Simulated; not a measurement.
## Run report: CuGeN, geometry relaxation (part 1 of 3)

System: CuGeN (6 atoms in the cell).
Method: DFT, PBEsol, plane waves, PAW, no spin polarisation.

The structure was built on a prototype by a generator; it need not be a known phase.

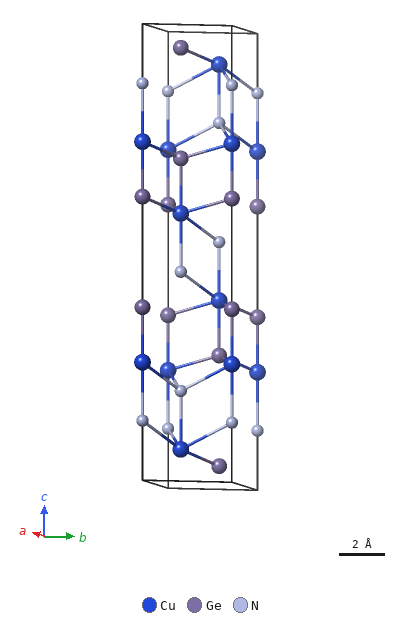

Figure 1. The structure as given in the input (ball-and-stick view of the cell 3 times as large as that of the calculation, set on its symmetry axes, seen at an oblique angle). An atom can appear more than once, as a periodic image.

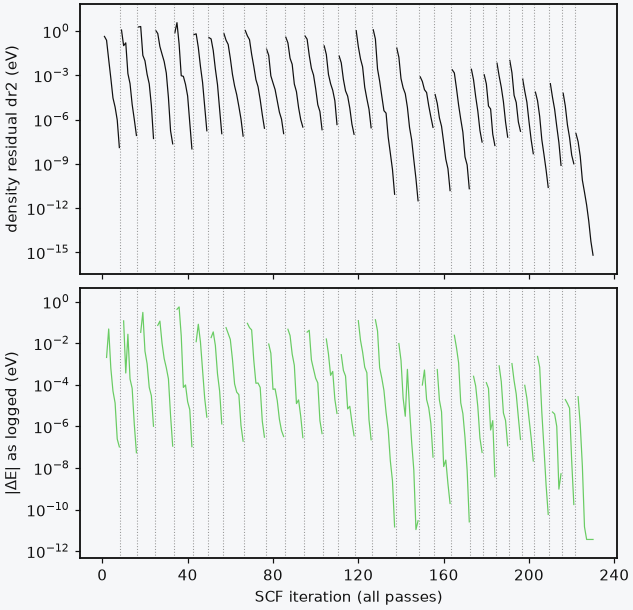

Figure 2. Convergence of the self-consistent field: density residual dr2 and size of the energy change against the SCF iteration. The dotted lines part the SCF passes of the relaxation: geometry steps, rejected trials and re-solves on a re-selected basis. The 29 passes take 6 to 11 iterations each, 230 in all.

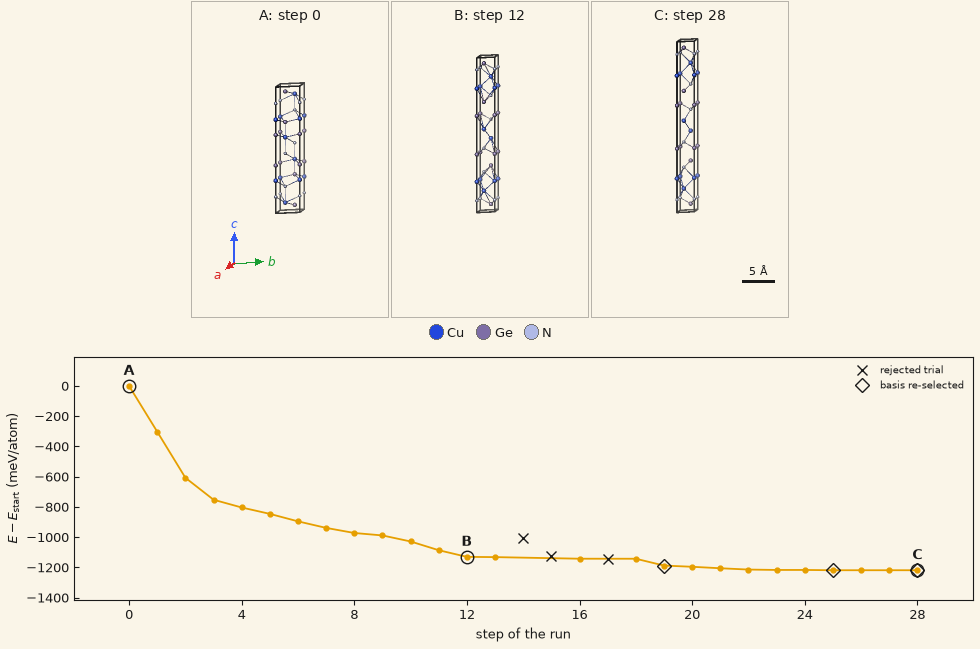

Figure 3. Frames of the relaxation (ball-and-stick view of the cell 3 times as large as that of the calculation, set on its symmetry axes, seen slightly off an axis) above the curves, on which the letters mark them (the first geometry is step 0 here and step 1 in the log).

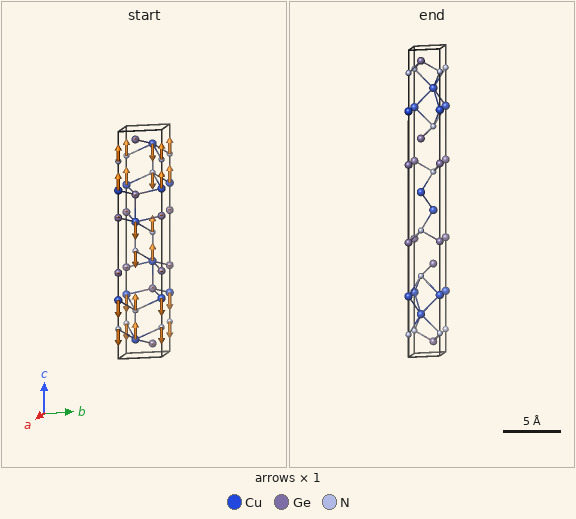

Figure 4. Before (left) and after (right) the relaxation, at one scale (ball-and-stick view of the cell 3 times as large as that of the calculation, set on its symmetry axes, seen slightly off an axis). The orange arrows give the displacements (without the part carried along by the change of the cell), at true length. The largest moves relative to the cell, 1.65 Å, are those of Cu1 and Cu2. By element the largest moves are Cu 1.65 Å, N 1.56 Å, Ge 0.15 Å. The volume changes by −29.5 %, with a = b 4.105 → 2.965 Å (−27.8 %), c 20.428 → 27.605 Å (+35.1 %). Among the contacts that change: Cu1–Ge3 2.460 → 4.823 Å, Cu1–Cu2 4.435 → 2.462 Å, Ge3–N6 2.938 → 1.950 Å, Cu1–N6 2.613 → 3.444 Å. New bonds form: Cu1–Cu2 (4.44 → 2.46 Å), Ge3–N6 (2.94 → 1.95 Å), Ge4–N5 (2.94 → 1.95 Å). Bonds break: Cu1–Ge3 (2.46 → 4.82 Å), Cu2–Ge4 (2.46 → 4.82 Å). Among the angles that change: N6–Cu2–N6 102.7° → 76.5°, Cu2–N6–Cu2 102.7° → 76.5°. The space group stays R-3m (No. 166). Over 25 geometry steps the energy falls by 1218 meV per atom. Largest force component: 2.2 eV/Å at the start, 0.0057 eV/Å at the end. Pressure: −16.26 GPa at the start and 0.01 GPa at the end. The line search rejected the trial steps at points 14, 15, 17 (counted from 0) and went back. 2 further SCFs at an unchanged geometry re-selected the plane-wave basis for the new cell. The energy change given includes the shifts at the re-selections in mid-walk, which come without any move. A last SCF at the same geometry on a re-selected plane-wave basis shifts the energy by −0.1 meV per atom. (Atoms are counted from 1 in the order of the input.)

These pictures come from the run below.

Input
```yaml
crystal:
  lattice:
    - [2.05239028, 1.18494808, 6.80935097]
    - [-2.05239028, 1.18494808, 6.80935097]
    - [0.0, -2.36989617, 6.80935097]
  atoms:
    - { symbol: Cu, position: [0.74157135, 0.74157135, 0.74157135] }
    - { symbol: Cu, position: [0.25842865, 0.25842865, 0.25842865] }
    - { symbol: Ge, position: [0.62116735, 0.62116735, 0.62116735] }
    - { symbol: Ge, position: [0.37883265, 0.37883265, 0.37883265] }
    - { symbol: "N", position: [0.13052214, 0.13052214, 0.13052214] }
    - { symbol: "N", position: [0.86947786, 0.86947786, 0.86947786] }
kpoints:
  mp_grid: { grid: [6, 6, 6] }
hamiltonian:
  xc: pbesol
scf:
  occupations: { method: fermi_dirac, width: 0.03 }
relax:
  f_tol: 0.01
  cell: {}
  max_steps: 120
```

Launched with:
```bash
dft run input.yaml --threads 2 --pin off --max-ram 2211MiB --backend cpu --events-out ev --progress --plain --runs-dir out
```

Output
```
basis.fft_grid_basis auto: the FFT boxes are laid along the combinations [[1, 0, -1], [0, 1, -1], [0, 0, 1]] of the cell's own vectors, 4.105, 4.105 and 7.210 Å long. The dense box has 30×30×50 points. Along the cell's own vectors, as sized, it would have 50×50×50, 2.78 times as many. Of the 12 symmetry operations that the crystal satisfies within crystal.symmetry.tolerance (time reversal apart; of a slab, those that keep its plane) the dense box along the cell's own vectors carries 12, and the one as laid loses 8 of those. basis.fft_grid_basis: typed keeps the cell's own vectors: state it where this run's energies or levels are differenced outside the engine with another run's, or held beside a run that keeps those vectors.
Engine: dft, aarch64-unknown-linux-gnu
Pseudopotentials: kind: paw
Pseudopotential: Cu, paw, valence charge 19, recommended cutoff 420 eV (normal), Cu.paw
Pseudopotential: Ge, paw, valence charge 14, recommended cutoff 420 eV (normal), Ge.paw
Pseudopotential: N, paw, valence charge 5, recommended cutoff 420 eV (normal), N.paw
Functional definition: PBEsol
  exchange = pbesol_x
  correlation = pbesol_c
Crystal: 6 atoms, lattice volume = 99.361 Å³
Basis set: ecut = 420 eV, 1925 PW (Γ), FFT grids on a1−a3, a2−a3, a3, exchange–correlation on 60×60×100 points (8 copies of the dense FFT grid, shifted against one another)
Bands: 46, of which v1, the nominal top of the filled ones, is band 38 counted from 1 (37 counted from 0)
Symmetry: 12 space group operations
Space group: R-3m (ITA 166), of the structure as read, at distance tolerance 4.6e-5 Å
k-points: 32 of 216
Non-local potential: Cu, projectors of the file, l = 0: 3, l = 1: 2, l = 2: 3, l = 3: 1
Non-local potential: Ge, projectors of the file, l = 0: 2, l = 1: 2, l = 2: 3, l = 3: 1
Non-local potential: N, projectors of the file, l = 0: 2, l = 1: 2, l = 2: 1
PAW form: soft (Blöchl's): semilocal exchange-correlation on the pseudo side does not see the compensation charge
PAW frozen core: Cu, regenerated for the run's functional, and the local potential with it (the file was generated under x = pbe(κ = 0.804, μ = 0.2195149727645171), c = pbe(β = 0.06672455060314922))
PAW frozen core: Ge, regenerated for the run's functional, and the local potential with it (the file was generated under x = pbe(κ = 0.804, μ = 0.2195149727645171), c = pbe(β = 0.06672455060314922))
PAW frozen core: N, regenerated for the run's functional, and the local potential with it (the file was generated under x = pbe(κ = 0.804, μ = 0.2195149727645171), c = pbe(β = 0.06672455060314922))
PAW one-centre angular grid: Cu, 590 points (default); XC on 64 Gauss nodes
PAW one-centre angular grid: Ge, 590 points (default); XC on 64 Gauss nodes
PAW one-centre angular grid: N, 110 points (default); XC on 64 Gauss nodes
Initial density: superposition of atomic densities (neutral atoms: chi_scale 0, normalization atom), corrected by the library's trained network
Initial wavefunctions: pseudopotential atomic-orbital guess
Functional: x = pbesol(κ = 0.804, μ = 0.12345679012345678), c = pbesol(β = 0.046)
SCF iter   1: F=—  HF=-22432.187641 eV  |F-HF|=—  |Δ(HF+E_count)|=         —  Δρ=1.62e-2  dr2=4.38e-1  ethr=1.77e-3  ⟨swp⟩=6.1  Hψ=5274  notcnv=0  defer=2
preconditioner: auto → LDOS  [metal: Δε(μ)=0.026 eV  Ē_g=14.034 eV  σ=0.030 eV  W_gap=0.21  n_scr=28 (ndim 8)  ℏωp=28.9 eV  f_vac=0.063  D(μ)=4.87/eV (n_scr^D=36)  β→1.0]
SCF iter   2: F=—  HF=-22432.185566 eV  |F-HF|=—  |Δ(HF+E_count)|=   2.07e-3  Δρ=2.05e-2  dr2=2.40e-1  ethr=5.77e-4  ⟨swp⟩=2.0  Hψ=2427  notcnv=0  defer=48
SCF iter   3: F=—  HF=-22432.137042 eV  |F-HF|=—  |Δ(HF+E_count)|=   4.85e-2  Δρ=3.16e-3  dr2=1.18e-2  ethr=3.16e-4  ⟨swp⟩=2.0  Hψ=2118  notcnv=0  defer=48
SCF iter   4: F=—  HF=-22432.136410 eV  |F-HF|=—  |Δ(HF+E_count)|=   6.33e-4  Δρ=7.91e-4  dr2=6.43e-4  ethr=1.55e-5  ⟨swp⟩=1.0  Hψ=1601  notcnv=0  defer=48
SCF iter   5: F=—  HF=-22432.136460 eV  |F-HF|=—  |Δ(HF+E_count)|=   5.03e-5  Δρ=2.18e-4  dr2=2.94e-5  ethr=8.46e-7  ⟨swp⟩=2.0  Hψ=2388  notcnv=0  defer=48
SCF iter   6: F=—  HF=-22432.136447 eV  |F-HF|=—  |Δ(HF+E_count)|=   1.34e-5  Δρ=9.56e-5  dr2=7.10e-6  ethr=3.86e-8  ⟨swp⟩=2.0  Hψ=1976  notcnv=0  defer=48
SCF iter   7: F=—  HF=-22432.136446 eV  |F-HF|=—  |Δ(HF+E_count)|=   2.47e-7  Δρ=3.25e-5  dr2=9.47e-7  ethr=9.35e-9  ⟨swp⟩=2.0  Hψ=1778  notcnv=0  defer=48
SCF iter   8: F=-22432.136446 eV  HF=-22432.136446 eV  |F-HF|=4.22e-9  |Δ(HF+E_count)|=   1.03e-7  Δρ=4.01e-6  dr2=1.27e-8  ethr=1.32e-10  ⟨swp⟩=3.1  Hψ=5274  notcnv=0
SCF 1 converged in 8 iterations: F = -22432.136446 eV  dr2 = 1.27e-8
  greatest PAW one-centre occupation: 1.000 electrons in one spin orbital (limit 2), on the Cu atom at site 1 (counted from 0), in its partial waves of l = 0
relax step   1: F+E_penalty+E_count = -22432.13644634 eV  Δ(F+E_penalty+E_count) = +0.000e0 eV  max|allowed force component| = 2.226e0 eV/Å  Δτ_max = 0.0000 Å  P = -16.258 GPa  Ω = 99.361 Å³  (8 SCF iters, dr2 threshold 1.00e-7 eV, accepted)
Crystal: 6 atoms, lattice volume = 89.794 Å³
Basis set: ecut = 420 eV, 1761 PW (Γ), FFT grids on a1−a3, a2−a3, a3, exchange–correlation on 60×60×100 points (8 copies of the dense FFT grid, shifted against one another)
Initial density: handed on by an earlier stage of this run
Initial wavefunctions: those handed on with the density
iter 1 solved again at ethr=1.57e-3 eV; its pass at ethr=3.10e-3 eV (dr2=1.19e0 eV) is discarded
SCF iter   1: F=—  HF=-22434.097527 eV  |F-HF|=—  |Δ(HF+E_count)|=         —  Δρ=3.97e-2  dr2=1.19e0  ethr=1.57e-3  ⟨swp⟩=1.1  Hψ=6676  notcnv=0
preconditioner: auto → LDOS  [metal: Δε(μ)=0.023 eV  Ē_g=14.427 eV  σ=0.030 eV  W_gap=0.19  n_scr=28 (ndim 8)  ℏωp=30.4 eV  f_vac=0.044  D(μ)=3.36/eV (n_scr^D=28)  β→1.0]
SCF iter   2: F=—  HF=-22433.979020 eV  |F-HF|=—  |Δ(HF+E_count)|=   1.19e-1  Δρ=1.37e-2  dr2=1.03e-1  ethr=1.57e-3  ⟨swp⟩=2.0  Hψ=2071  notcnv=0
SCF iter   3: F=—  HF=-22433.978651 eV  |F-HF|=—  |Δ(HF+E_count)|=   3.69e-4  Δρ=1.68e-2  dr2=1.60e-1  ethr=1.36e-4  ⟨swp⟩=3.0  Hψ=3297  notcnv=0  defer=46
SCF iter   4: F=—  HF=-22433.951573 eV  |F-HF|=—  |Δ(HF+E_count)|=   2.71e-2  Δρ=1.38e-3  dr2=1.32e-3  ethr=1.36e-4  ⟨swp⟩=2.1  Hψ=2130  notcnv=0  defer=46
SCF iter   5: F=—  HF=-22433.951383 eV  |F-HF|=—  |Δ(HF+E_count)|=   1.91e-4  Δρ=6.75e-4  dr2=2.75e-4  ethr=1.73e-6  ⟨swp⟩=2.9  Hψ=2708  notcnv=0  defer=46
SCF iter   6: F=—  HF=-22433.951315 eV  |F-HF|=—  |Δ(HF+E_count)|=   6.76e-5  Δρ=9.27e-5  dr2=1.07e-5  ethr=3.62e-7  ⟨swp⟩=2.9  Hψ=2660  notcnv=0  defer=46
SCF iter   7: F=—  HF=-22433.951314 eV  |F-HF|=—  |Δ(HF+E_count)|=   1.25e-6  Δρ=4.12e-5  dr2=1.02e-6  ethr=1.40e-8  ⟨swp⟩=2.0  Hψ=2364  notcnv=0  defer=46
SCF iter   8: F=-22433.951314 eV  HF=-22433.951314 eV  |F-HF|=7.37e-8  |Δ(HF+E_count)|=   5.39e-8  Δρ=1.09e-5  dr2=8.40e-8  ethr=7.89e-10  ⟨swp⟩=4.0  Hψ=4411  notcnv=0
SCF 2 converged in 8 iterations: F = -22433.951314 eV  dr2 = 8.40e-8
relax step   2: F+E_penalty+E_count = -22433.95131384 eV  Δ(F+E_penalty+E_count) = -1.815e0 eV  max|allowed force component| = 2.384e0 eV/Å  Δτ_max = 0.1388 Å  P = -14.451 GPa  Ω = 89.794 Å³  energy of the carried Pulay correction = +1.451e-2 eV  (8 SCF iters, dr2 threshold 6.00e-7 eV, accepted)
[... from here on the SCF iterations and repeated set-up lines of each step are left out, up to the last step ...]
SCF 3 converged in 8 iterations: F = -22435.777185 eV  dr2 = 5.23e-8
relax step   3: F+E_penalty+E_count = -22435.77718517 eV  Δ(F+E_penalty+E_count) = -1.826e0 eV  max|allowed force component| = 1.987e0 eV/Å  Δτ_max = 0.1951 Å  P = -8.984 GPa  Ω = 80.476 Å³  energy of the carried Pulay correction = +3.013e-2 eV  (8 SCF iters, dr2 threshold 6.00e-7 eV, accepted)
SCF 4 converged in 9 iterations: F = -22436.648832 eV  dr2 = 2.27e-8
relax step   4: F+E_penalty+E_count = -22436.64883174 eV  Δ(F+E_penalty+E_count) = -8.716e-1 eV  max|allowed force component| = 1.036e0 eV/Å  Δτ_max = 0.1918 Å  P = -0.920 GPa  Ω = 74.447 Å³  energy of the carried Pulay correction = +4.113e-2 eV  (9 SCF iters, dr2 threshold 6.00e-7 eV, accepted)
SCF 5 converged in 9 iterations: F = -22436.956865 eV  dr2 = 1.03e-8
relax step   5: F+E_penalty+E_count = -22436.95686473 eV  Δ(F+E_penalty+E_count) = -3.080e-1 eV  max|allowed force component| = 4.262e-1 eV/Å  Δτ_max = 0.1791 Å  P = +2.347 GPa  Ω = 72.578 Å³  energy of the carried Pulay correction = +4.470e-2 eV  (9 SCF iters, dr2 threshold 6.00e-7 eV, accepted)
SCF 6 converged in 7 iterations: F = -22437.209951 eV  dr2 = 1.75e-7
relax step   6: F+E_penalty+E_count = -22437.20995081 eV  Δ(F+E_penalty+E_count) = -2.531e-1 eV  max|allowed force component| = 2.624e-1 eV/Å  Δτ_max = 0.1729 Å  P = +0.153 GPa  Ω = 74.114 Å³  energy of the carried Pulay correction = +4.176e-2 eV  (7 SCF iters, dr2 threshold 6.00e-7 eV, accepted)
SCF 7 converged in 7 iterations: F = -22437.506766 eV  dr2 = 1.11e-7
relax step   7: F+E_penalty+E_count = -22437.50676650 eV  Δ(F+E_penalty+E_count) = -2.968e-1 eV  max|allowed force component| = 2.904e-1 eV/Å  Δτ_max = 0.1242 Å  P = +0.670 GPa  Ω = 73.676 Å³  energy of the carried Pulay correction = +4.259e-2 eV  (7 SCF iters, dr2 threshold 6.00e-7 eV, accepted)
SCF 8 converged in 10 iterations: F = -22437.766080 eV  dr2 = 7.58e-8
relax step   8: F+E_penalty+E_count = -22437.76607993 eV  Δ(F+E_penalty+E_count) = -2.593e-1 eV  max|allowed force component| = 4.610e-1 eV/Å  Δτ_max = 0.1238 Å  P = +0.908 GPa  Ω = 72.991 Å³  energy of the carried Pulay correction = +4.390e-2 eV  (10 SCF iters, dr2 threshold 6.00e-7 eV, accepted)
SCF 9 converged in 10 iterations: F = -22437.968308 eV  dr2 = 2.58e-7
```

Run time: the PBEsol relaxation behind this (6 atoms in its input) took 2.2 min of wall time on 2 threads of Arm Neoverse V1, with a peak memory of 0.47 GiB. The host was shared, so the time is rough. The program was a development build.
